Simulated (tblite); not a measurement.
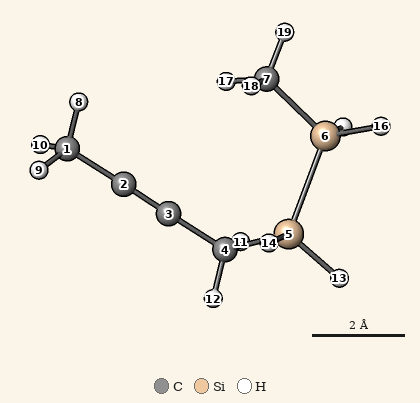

Figure 1. The structure as given in the input (ball-and-stick view, seen at a tilt; atoms are numbered from 1 in the order of the input). Bond lengths as drawn: C–C 1.19 to 1.48 Å, C–H 1.09 to 1.10 Å, C–Si 1.85 Å, H–Si 1.48 to 1.50 Å and Si–Si 2.31 Å.

# Geometry relaxation, with input and output: C5H12Si2 (part 1 of 4)

System: C5H12Si2, SMILES CC#CC[SiH2][SiH2]C.
Method: GFN2-xTB geometry optimisation, gas phase (tblite 0.8.0).

It belongs to a series of runs on one base structure; here: SiH2 inserted into a C-Si bond.

**Input**
```
{"job": {"kind": "relax", "xc": "GFN2-xTB", "basis": "xTB"}, "charge": 0, "multiplicity": 1}
C      2.794700     0.038000     1.606600
C      1.751800    -0.652900     0.827100
C      0.920000    -1.232400     0.206800
C     -0.125100    -1.930600    -0.573200
Si    -0.887300    -0.944700    -1.935300
Si    -2.117600     0.801800    -1.063100
C     -1.004100     2.015200    -0.219800
H      2.540200     1.104100     1.726400
H      3.762400    -0.028200     1.109500
H      2.882600    -0.395700     2.610600
H     -0.915000    -2.279100     0.116300
H      0.314100    -2.847400    -0.993400
H     -1.796200    -1.817900    -2.728000
H      0.160300    -0.426500    -2.876400
H     -3.122200     0.283900    -0.097300
H     -2.856500     1.490200    -2.140800
H     -0.512000     1.572700     0.658400
H     -0.226400     2.376700    -0.889100
H     -1.573300     2.882000     0.142500
```

The first line tells a small driver script what to run in tblite; the rest is the geometry in Å.

Machine: 1 CPU thread, shared host.

Run as:
```bash
OMP_NUM_THREADS=1 python <driver script> task.json out
```

**What the program printed**
```
step      E/eV     max force
  0    -549.42660    2.238
  1    -549.42816    5.031
  2    -549.55096    0.487
  3    -549.56089    0.209
  4    -549.56732    0.179
  5    -549.57882    0.332
  6    -549.58723    0.292
  7    -549.59432    0.154
  8    -549.59769    0.138
  9    -549.59990    0.154
 10    -549.60172    0.123
 11    -549.60307    0.071
 12    -549.60393    0.051
 13    -549.60461    0.067
 14    -549.60532    0.071
 15    -549.60599    0.055
 16    -549.60647    0.043
 17    -549.60681    0.043
 18    -549.60715    0.044
 19    -549.60750    0.042
 20    -549.60778    0.034
 21    -549.60795    0.027
 22    -549.60810    0.027
 23    -549.60829    0.035
 24    -549.60854    0.038
 25    -549.60878    0.036
 26    -549.60899    0.034
 27    -549.60921    0.045
 28    -549.60952    0.049
 29    -549.60992    0.044
 30    -549.61032    0.044
 31    -549.61061    0.039
 32    -549.61082    0.038
 33    -549.61106    0.042
 34    -549.61136    0.040
 35    -549.61169    0.050
 36    -549.61196    0.043
 37    -549.61216    0.029
 38    -549.61232    0.036
 39    -549.61248    0.037
 40    -549.61263    0.031
 41    -549.61276    0.020
 42    -549.61282    0.016
 43    -549.61287    0.016
 44    -549.61292    0.021
 45    -549.61298    0.022
 46    -549.61304    0.021
 47    -549.61309    0.017
 48    -549.61314    0.019
 49    -549.61319    0.019
 50    -549.61324    0.019
 51    -549.61329    0.016
 52    -549.61334    0.018
 53    -549.61339    0.019
 54    -549.61346    0.024
 55    -549.61354    0.022
 56    -549.61362    0.019
 57    -549.61370    0.017
 58    -549.61376    0.019
 59    -549.61381    0.019
 60    -549.61387    0.021
 61    -549.61394    0.028
 62    -549.61403    0.030
 63    -549.61411    0.024
 64    -549.61418    0.019
 65    -549.61423    0.020
 66    -549.61429    0.027
 67    -549.61438    0.034
 68    -549.61449    0.031
 69    -549.61457    0.023
 70    -549.61462    0.014
 71    -549.61465    0.020
 72    -549.61471    0.027
 73    -549.61480    0.035
 74    -549.61490    0.035
 75    -549.61498    0.020
 76    -549.61501    0.011
 77    -549.61504    0.012
 78    -549.61507    0.014
 79    -549.61510    0.014
 80    -549.61513    0.011
 81    -549.61515    0.012
 82    -549.61518    0.016
 83    -549.61523    0.019
 84    -549.61528    0.020
 85    -549.61533    0.014
 86    -549.61535    0.013
 87    -549.61538    0.014
 88    -549.61541    0.015
 89    -549.61545    0.014
 90    -549.61549    0.010
 91    -549.61550    0.009
```

**Trajectory as extended XYZ (Å, eV, eV/Å), 42 of the 92 frames kept, from step=0 to step=91**
```
19
Properties=species:S:1:pos:R:3:forces:R:3 step=0 energy=-549.42660
C     2.7947    0.0380    1.6066   -0.5480   0.0300  -0.0780
C     1.7518   -0.6529    0.8271    1.4360   0.9280   1.0470
C     0.9200   -1.2324    0.2068   -1.6210  -0.9960  -1.1780
C    -0.1251   -1.9306   -0.5732    1.1010  -0.8360   1.4540
Si   -0.8873   -0.9447   -1.9353   -0.5640   1.1400  -1.4410
Si   -2.1176    0.8018   -1.0631   -0.7460  -0.8420  -0.4700
C    -1.0041    2.0152   -0.2198    0.4420   0.8240   0.9300
H     2.5402    1.1041    1.7264    0.0110  -0.3610  -0.1210
H     3.7624   -0.0282    1.1095   -0.0950  -0.0730  -0.0490
H     2.8826   -0.3957    2.6106   -0.0690  -0.0130  -0.2600
H    -0.9150   -2.2791    0.1163    0.2740   0.1870  -0.0830
H     0.3141   -2.8474   -0.9934    0.0900   0.1330   0.1480
H    -1.7962   -1.8179   -2.7280    0.3170   0.0220   0.1560
H     0.1603   -0.4265   -2.8764   -0.2370  -0.3290   0.2830
H    -3.1222    0.2839   -0.0973    0.0950   0.2120  -0.1220
H    -2.8565    1.4902   -2.1408   -0.0030  -0.0080   0.1560
H    -0.5120    1.5727    0.6584   -0.1140   0.1370  -0.3420
H    -0.2264    2.3767   -0.8891   -0.0360   0.0220   0.0850
H    -1.5733    2.8820    0.1425    0.2660  -0.1740  -0.1160
19
Properties=species:S:1:pos:R:3:forces:R:3 step=2 energy=-549.55096
C     2.7857    0.0405    1.6068   -0.1100  -0.1830  -0.2130
C     1.7550   -0.6521    0.8290    0.3450   0.2120   0.2700
C     0.9131   -1.2344    0.2026   -0.2170  -0.1740  -0.0940
C    -0.1042   -1.9508   -0.5445   -0.0070   0.3210  -0.2680
Si   -0.8996   -0.9188   -1.9680    0.0980  -0.0350   0.0740
Si   -2.1345    0.7835   -1.0731    0.0070   0.1660   0.1090
C    -0.9952    2.0325   -0.2003   -0.1900  -0.2480  -0.3050
H     2.5402    1.0961    1.7235   -0.0870  -0.0020  -0.0670
H     3.7593   -0.0300    1.1086   -0.2070  -0.0470   0.0090
H     2.8808   -0.3961    2.6043   -0.0810  -0.0510  -0.1140
H    -0.9090   -2.2749    0.1153    0.0340   0.0180   0.1900
H     0.3173   -2.8457   -0.9901    0.2560  -0.2070   0.0440
H    -1.7881   -1.8179   -2.7244    0.1630  -0.0980  -0.0140
H     0.1549   -0.4349   -2.8698    0.0370  -0.1470  -0.0130
H    -3.1203    0.2892   -0.1002   -0.0650   0.0920   0.0020
H    -2.8571    1.4903   -2.1370   -0.1070   0.0640   0.0390
H    -0.5138    1.5757    0.6514    0.1360  -0.0320   0.1430
H    -0.2271    2.3775   -0.8867    0.0100   0.0670   0.0880
H    -1.5673    2.8796    0.1405   -0.0150   0.2860   0.1200
19
Properties=species:S:1:pos:R:3:forces:R:3 step=4 energy=-549.56732
C     2.7825    0.0368    1.6022   -0.0500   0.0260   0.0160
C     1.7576   -0.6514    0.8312   -0.0930  -0.0810  -0.0710
C     0.9128   -1.2351    0.2045    0.0000   0.0130   0.0120
C    -0.1041   -1.9437   -0.5523    0.0630  -0.0820   0.0060
Si   -0.8972   -0.9188   -1.9665   -0.0130   0.0520  -0.0140
Si   -2.1356    0.7876   -1.0708   -0.0810  -0.0060  -0.0350
C    -1.0008    2.0273   -0.2060   -0.0040   0.1000   0.1200
H     2.5372    1.0948    1.7208   -0.0710  -0.0560  -0.0710
H     3.7530   -0.0319    1.1081   -0.0670  -0.0550  -0.0640
H     2.8778   -0.3980    2.5999   -0.0710  -0.0560  -0.0770
H    -0.9061   -2.2734    0.1207    0.1500   0.0780   0.0180
H     0.3257   -2.8509   -0.9875    0.1230   0.0280   0.1090
H    -1.7817   -1.8215   -2.7247    0.1580  -0.0850  -0.0020
H     0.1563   -0.4405   -2.8703    0.0550  -0.1240  -0.0270
H    -3.1227    0.2928   -0.1001   -0.0670   0.0860   0.0120
H    -2.8610    1.4926   -2.1353   -0.0950   0.0550   0.0460
H    -0.5104    1.5755    0.6540   -0.0060   0.0410  -0.0620
H    -0.2269    2.3798   -0.8837   -0.0270   0.0280   0.0640
H    -1.5661    2.8873    0.1437    0.0960   0.0360   0.0190
19
Properties=species:S:1:pos:R:3:forces:R:3 step=7 energy=-549.59432
C     2.7670    0.0315    1.5930    0.0480   0.0180   0.0360
C     1.7523   -0.6587    0.8276   -0.0850  -0.0130  -0.0680
C     0.9070   -1.2368    0.2036    0.0370   0.0640  -0.1060
C    -0.0912   -1.9455   -0.5617   -0.0260  -0.1210   0.0790
Si   -0.8948   -0.9099   -1.9676    0.0360  -0.0960   0.0720
Si   -2.1505    0.7960   -1.0712    0.0590   0.0640   0.0130
C    -1.0103    2.0352   -0.1986    0.0890   0.1120   0.0570
H     2.5176    1.0855    1.7032   -0.0540   0.0520  -0.0050
H     3.7302   -0.0453    1.0945    0.0830  -0.0090  -0.0860
H     2.8593   -0.4126    2.5816   -0.0220  -0.0310   0.1060
H    -0.8767   -2.2587    0.1339   -0.0290  -0.0560  -0.0600
H     0.3634   -2.8567   -0.9648   -0.0370   0.0710  -0.0060
H    -1.7405   -1.8446   -2.7260    0.0500  -0.0720  -0.0200
H     0.1697   -0.4737   -2.8761    0.0740  -0.0200  -0.0370
H    -3.1403    0.3155   -0.0975   -0.0590   0.0370   0.0230
H    -2.8866    1.5077   -2.1239   -0.0660   0.0450   0.0170
H    -0.5050    1.5811    0.6508   -0.0770  -0.0070   0.0050
H    -0.2311    2.3893   -0.8681   -0.0090   0.0010  -0.0630
H    -1.5491    2.9102    0.1553   -0.0100  -0.0380   0.0430
19
Properties=species:S:1:pos:R:3:forces:R:3 step=9 energy=-549.59990
C     2.7659    0.0308    1.5925    0.0090  -0.0210  -0.0220
C     1.7487   -0.6594    0.8248    0.0640   0.0750   0.0430
C     0.9064   -1.2346    0.1961    0.0160   0.0340  -0.0710
C    -0.0899   -1.9511   -0.5602   -0.0220   0.0360   0.0050
Si   -0.8918   -0.9136   -1.9638    0.0300  -0.0240  -0.0210
Si   -2.1504    0.8018   -1.0702    0.0300   0.0270   0.0230
C    -1.0082    2.0423   -0.1947    0.0010  -0.0130  -0.0510
H     2.5102    1.0859    1.6990    0.0020  -0.0180   0.0100
H     3.7292   -0.0487    1.0869   -0.0110   0.0150   0.0060
H     2.8539   -0.4173    2.5830   -0.0040   0.0320   0.0040
H    -0.8726   -2.2593    0.1342   -0.1050  -0.1110   0.0210
H     0.3701   -2.8550   -0.9605   -0.0110  -0.0600  -0.0590
H    -1.7282   -1.8541   -2.7275    0.0390  -0.0490  -0.0040
H     0.1768   -0.4826   -2.8792    0.0080  -0.0320   0.0330
H    -3.1474    0.3230   -0.0958    0.0050   0.0530  -0.0210
H    -2.8962    1.5137   -2.1200   -0.0210   0.0190   0.0420
H    -0.5079    1.5818    0.6510   -0.0180  -0.0190   0.0600
H    -0.2322    2.3919   -0.8683    0.0280   0.0290  -0.0560
H    -1.5462    2.9138    0.1608   -0.0390   0.0300   0.0600
19
Properties=species:S:1:pos:R:3:forces:R:3 step=11 energy=-549.60307
C     2.7667    0.0303    1.5920   -0.0170   0.0030  -0.0200
C     1.7479   -0.6566    0.8236    0.0240   0.0180   0.0080
C     0.9087   -1.2297    0.1880   -0.0050  -0.0030   0.0100
C    -0.0911   -1.9542   -0.5577   -0.0110   0.0230  -0.0190
Si   -0.8888   -0.9175   -1.9626   -0.0280   0.0310  -0.0360
Si   -2.1480    0.8062   -1.0689   -0.0020  -0.0260  -0.0170
C    -1.0057    2.0470   -0.1941   -0.0290  -0.0250  -0.0200
H     2.5066    1.0851    1.6977    0.0360  -0.0290   0.0150
H     3.7291   -0.0494    1.0829   -0.0320   0.0210   0.0480
H     2.8509   -0.4175    2.5847    0.0120   0.0450  -0.0530
H    -0.8769   -2.2673    0.1342   -0.0150  -0.0660   0.0060
H     0.3715   -2.8565   -0.9621   -0.0240  -0.0350  -0.0290
H    -1.7191   -1.8627   -2.7286    0.0320  -0.0300   0.0030
H     0.1817   -0.4892   -2.8788   -0.0020  -0.0300   0.0480
H    -3.1509    0.3307   -0.0963    0.0350   0.0510  -0.0300
H    -2.9026    1.5182   -2.1150    0.0110   0.0030   0.0500
H    -0.5117    1.5813    0.6540    0.0080   0.0130   0.0050
H    -0.2314    2.3950   -0.8724    0.0050   0.0300   0.0180
H    -1.5468    2.9161    0.1674    0.0030   0.0070   0.0150
19
Properties=species:S:1:pos:R:3:forces:R:3 step=13 energy=-549.60461
C     2.7659    0.0303    1.5906   -0.0150   0.0190  -0.0060
C     1.7479   -0.6549    0.8227   -0.0410  -0.0330  -0.0410
C     0.9095   -1.2275    0.1847   -0.0300  -0.0330   0.0310
C    -0.0922   -1.9551   -0.5575   -0.0140  -0.0230  -0.0150
Si   -0.8892   -0.9177   -1.9641   -0.0330  -0.0040   0.0120
Si   -2.1470    0.8070   -1.0695    0.0110  -0.0120  -0.0240
C    -1.0059    2.0485   -0.1945   -0.0050   0.0040   0.0180
H     2.5066    1.0835    1.6977    0.0220   0.0300   0.0120
H     3.7273   -0.0486    1.0833    0.0180   0.0150   0.0170
H     2.8499   -0.4154    2.5825    0.0130   0.0110  -0.0080
H    -0.8789   -2.2749    0.1344    0.0510  -0.0150  -0.0280
H     0.3710   -2.8588   -0.9642   -0.0390   0.0260  -0.0060
H    -1.7119   -1.8695   -2.7291    0.0130  -0.0240  -0.0050
H     0.1846   -0.4948   -2.8759    0.0190  -0.0100   0.0250
H    -3.1510    0.3380   -0.0981    0.0170   0.0250  -0.0010
H    -2.9057    1.5210   -2.1093    0.0080   0.0120   0.0190
H    -0.5132    1.5820    0.6554    0.0080   0.0210  -0.0320
H    -0.2309    2.3984   -0.8728   -0.0180   0.0160   0.0490
H    -1.5465    2.9177    0.1716    0.0140  -0.0250  -0.0180
19
Properties=species:S:1:pos:R:3:forces:R:3 step=16 energy=-549.60647
C     2.7629    0.0322    1.5873    0.0000   0.0080  -0.0020
C     1.7451   -0.6550    0.8181   -0.0030   0.0070  -0.0050
C     0.9054   -1.2303    0.1841   -0.0160  -0.0290   0.0270
C    -0.0954   -1.9578   -0.5596    0.0010  -0.0160   0.0060
Si   -0.8927   -0.9195   -1.9644    0.0120  -0.0340   0.0070
Si   -2.1440    0.8076   -1.0723    0.0030   0.0240   0.0080
C    -1.0070    2.0498   -0.1940    0.0180   0.0090   0.0100
H     2.5090    1.0860    1.6990   -0.0140   0.0320  -0.0150
H     3.7272   -0.0456    1.0858    0.0110   0.0040  -0.0210
H     2.8500   -0.4116    2.5791   -0.0130  -0.0190   0.0130
H    -0.8764   -2.2868    0.1320   -0.0020   0.0020   0.0050
H     0.3659   -2.8596   -0.9691    0.0070   0.0040  -0.0330
H    -1.7018   -1.8810   -2.7306   -0.0120  -0.0130  -0.0130
H     0.1904   -0.5030   -2.8684    0.0110   0.0040   0.0160
H    -3.1489    0.3498   -0.0998   -0.0050  -0.0110   0.0300
H    -2.9085    1.5267   -2.1007   -0.0010   0.0270  -0.0330
H    -0.5130    1.5848    0.6543    0.0240  -0.0140   0.0050
H    -0.2320    2.4053   -0.8676    0.0090   0.0160   0.0060
H    -1.5459    2.9174    0.1748   -0.0320  -0.0020  -0.0100
19
Properties=species:S:1:pos:R:3:forces:R:3 step=18 energy=-549.60715
C     2.7620    0.0337    1.5861    0.0010   0.0020  -0.0030
C     1.7436   -0.6547    0.8159    0.0240   0.0280   0.0200
C     0.9028   -1.2336    0.1864    0.0150  -0.0080   0.0240
C    -0.0967   -1.9601   -0.5598    0.0110  -0.0020   0.0140
Si   -0.8935   -0.9226   -1.9638    0.0000   0.0050  -0.0110
Si   -2.1425    0.8093   -1.0729   -0.0160   0.0060   0.0040
C    -1.0060    2.0508   -0.1929    0.0060  -0.0030  -0.0040
H     2.5093    1.0893    1.6985   -0.0120  -0.0210  -0.0220
H     3.7282   -0.0440    1.0854   -0.0310   0.0040  -0.0090
H     2.8493   -0.4114    2.5788   -0.0210   0.0020  -0.0240
H    -0.8756   -2.2911    0.1312   -0.0320  -0.0120   0.0220
H     0.3640   -2.8592   -0.9735    0.0270  -0.0200  -0.0290
H    -1.6998   -1.8858   -2.7322   -0.0080  -0.0020  -0.0060
H     0.1931   -0.5051   -2.8643   -0.0010   0.0000   0.0190
H    -3.1482    0.3529   -0.0983    0.0100  -0.0060   0.0130
H    -2.9090    1.5305   -2.1002    0.0140   0.0140  -0.0200
H    -0.5111    1.5848    0.6540    0.0200  -0.0100   0.0160
H    -0.2317    2.4089   -0.8651    0.0210   0.0200  -0.0080
H    -1.5481    2.9165    0.1748   -0.0270   0.0040   0.0060
19
Properties=species:S:1:pos:R:3:forces:R:3 step=20 energy=-549.60778
C     2.7609    0.0355    1.5848   -0.0050  -0.0010  -0.0050
C     1.7429   -0.6531    0.8143    0.0030   0.0090   0.0070
C     0.9014   -1.2375    0.1905    0.0210  -0.0020   0.0020
C    -0.0970   -1.9631   -0.5589    0.0050  -0.0030   0.0120
Si   -0.8944   -0.9255   -1.9636   -0.0130   0.0220   0.0090
Si   -2.1422    0.8114   -1.0734   -0.0070  -0.0080  -0.0050
C    -1.0043    2.0521   -0.1917   -0.0030  -0.0060  -0.0090
H     2.5083    1.0914    1.6963   -0.0110  -0.0290  -0.0150
H     3.7271   -0.0421    1.0840   -0.0300   0.0020  -0.0060
H     2.8470   -0.4113    2.5769   -0.0150   0.0140  -0.0240
H    -0.8764   -2.2959    0.1316   -0.0140  -0.0190   0.0030
H     0.3642   -2.8598   -0.9796    0.0180  -0.0040   0.0070
H    -1.6979   -1.8910   -2.7342    0.0010   0.0140   0.0050
H     0.1961   -0.5074   -2.8589   -0.0030   0.0000   0.0110
H    -3.1468    0.3558   -0.0957    0.0190   0.0010  -0.0040
H    -2.9086    1.5356   -2.1012    0.0280  -0.0030   0.0020
H    -0.5079    1.5844    0.6544   -0.0020   0.0120  -0.0010
H    -0.2303    2.4141   -0.8628    0.0050   0.0120  -0.0010
H    -1.5519    2.9157    0.1752    0.0030  -0.0150   0.0140
19
Properties=species:S:1:pos:R:3:forces:R:3 step=22 energy=-549.60810
C     2.7599    0.0362    1.5836   -0.0090  -0.0010  -0.0080
C     1.7426   -0.6519    0.8139   -0.0210  -0.0130  -0.0110
C     0.9017   -1.2397    0.1924   -0.0030  -0.0100  -0.0150
C    -0.0968   -1.9648   -0.5578   -0.0070  -0.0060   0.0010
Si   -0.8955   -0.9256   -1.9629    0.0020  -0.0010   0.0250
Si   -2.1424    0.8122   -1.0739    0.0140  -0.0010   0.0000
C    -1.0037    2.0525   -0.1917    0.0010   0.0000  -0.0050
H     2.5068    1.0909    1.6941   -0.0160   0.0080  -0.0060
H     3.7249   -0.0413    1.0826    0.0030  -0.0010  -0.0160
H     2.8448   -0.4107    2.5747   -0.0050   0.0050   0.0070
H    -0.8773   -2.2994    0.1320    0.0120  -0.0150  -0.0130
H     0.3657   -2.8603   -0.9818    0.0030   0.0130   0.0240
H    -1.6966   -1.8927   -2.7348    0.0030   0.0210   0.0100
H     0.1974   -0.5087   -2.8557   -0.0040   0.0040   0.0070
H    -3.1452    0.3575   -0.0945    0.0110   0.0000  -0.0020
H    -2.9069    1.5380   -2.1015    0.0230  -0.0030   0.0000
H    -0.5065    1.5850    0.6544   -0.0090   0.0130  -0.0110
H    -0.2294    2.4174   -0.8616   -0.0090   0.0040   0.0030
H    -1.5534    2.9146    0.1764    0.0110  -0.0180   0.0110
19
Properties=species:S:1:pos:R:3:forces:R:3 step=24 energy=-549.60854
C     2.7578    0.0371    1.5812   -0.0100   0.0020  -0.0080
C     1.7407   -0.6511    0.8127   -0.0210  -0.0230  -0.0130
C     0.9019   -1.2436    0.1935   -0.0300  -0.0050  -0.0170
C    -0.0972   -1.9674   -0.5563   -0.0130  -0.0100  -0.0150
Si   -0.8967   -0.9257   -1.9596    0.0260  -0.0220   0.0110
Si   -2.1413    0.8129   -1.0744    0.0270   0.0040   0.0090
C    -1.0029    2.0528   -0.1924    0.0060   0.0100   0.0080
H     2.5034    1.0908    1.6906   -0.0160   0.0350  -0.0010
H     3.7218   -0.0400    1.0794    0.0180  -0.0030  -0.0150
H     2.8415   -0.4089    2.5721    0.0070  -0.0010   0.0230
H    -0.8779   -2.3058    0.1316    0.0210  -0.0110  -0.0070
H     0.3680   -2.8600   -0.9829   -0.0040   0.0000   0.0160
H    -1.6949   -1.8927   -2.7347   -0.0010   0.0210   0.0120
H     0.1985   -0.5099   -2.8503   -0.0060   0.0060   0.0060
H    -3.1417    0.3594   -0.0933   -0.0040  -0.0020   0.0020
H    -2.9019    1.5408   -2.1021    0.0100  -0.0010  -0.0090
H    -0.5053    1.5868    0.6537    0.0030  -0.0080  -0.0030
H    -0.2290    2.4223   -0.8600   -0.0130   0.0000  -0.0040
H    -1.5548    2.9113    0.1792    0.0000   0.0050   0.0070
19
Properties=species:S:1:pos:R:3:forces:R:3 step=27 energy=-549.60921
C     2.7531    0.0393    1.5765   -0.0080   0.0070   0.0000
C     1.7358   -0.6519    0.8098    0.0120  -0.0040   0.0120
C     0.8984   -1.2500    0.1943   -0.0180   0.0240   0.0080
C    -0.0994   -1.9736   -0.5555    0.0070  -0.0190  -0.0040
Si   -0.8957   -0.9284   -1.9536    0.0050   0.0080  -0.0190
Si   -2.1362    0.8144   -1.0744    0.0030  -0.0020   0.0070
C    -1.0007    2.0547   -0.1920   -0.0010   0.0100   0.0200
H     2.4963    1.0940    1.6844    0.0000  -0.0090  -0.0080
H     3.7179   -0.0378    1.0730   -0.0230   0.0030   0.0130
H     2.8371   -0.4052    2.5696    0.0110   0.0180  -0.0190
H    -0.8772   -2.3186    0.1304   -0.0040  -0.0130   0.0150
H     0.3709   -2.8608   -0.9841    0.0020  -0.0440  -0.0110
H    -1.6931   -1.8902   -2.7334   -0.0150   0.0050   0.0010
H     0.2002   -0.5106   -2.8404    0.0140   0.0090  -0.0080
H    -3.1360    0.3624   -0.0912   -0.0060   0.0040  -0.0090
H    -2.8919    1.5453   -2.1044    0.0070  -0.0130  -0.0010
H    -0.5021    1.5882    0.6525    0.0220  -0.0180   0.0070
H    -0.2295    2.4311   -0.8583   -0.0070   0.0040  -0.0080
H    -1.5578    2.9070    0.1846   -0.0030   0.0300   0.0060
```

Cost: the GFN2-xTB geometry optimisation behind this (19 atoms in its input) took 1.2 s (wall time) on one thread of Arm Neoverse N1, with a peak memory of 0.18 GiB. The machine was shared, so the time is rough.
